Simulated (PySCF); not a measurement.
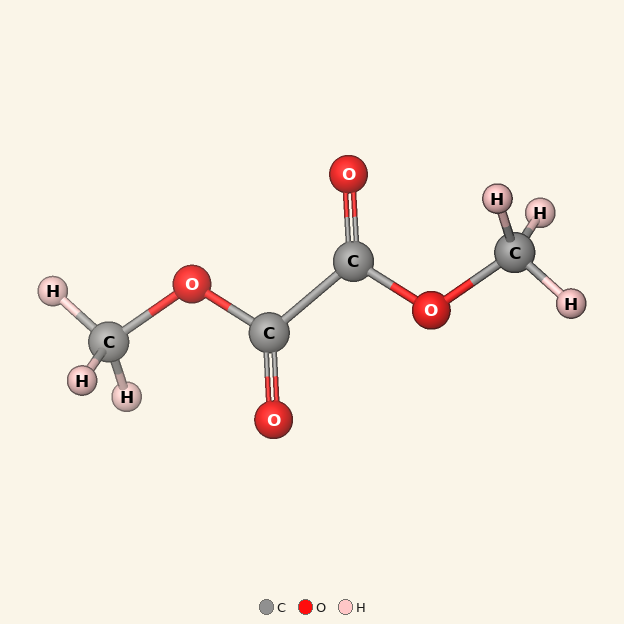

Orthographic view. Distant atoms are faded towards the background colour. The computed structure is the end point of a PBE0-D3(BJ)/def2-SVP optimisation. No frequency run is at hand to confirm it as a minimum.

**Give the standard InChI.**

InChI=1S/C4H6O4/c1-7-3(5)4(6)8-2/h1-2H3

Run time: the PBE0-D3(BJ)/def2-SVP geometry optimisation behind this (14 atoms in its input) took 79 s (wall time) on one thread of Intel Xeon Platinum 8488C, with a peak memory of 0.54 GiB. The host was shared with other jobs.
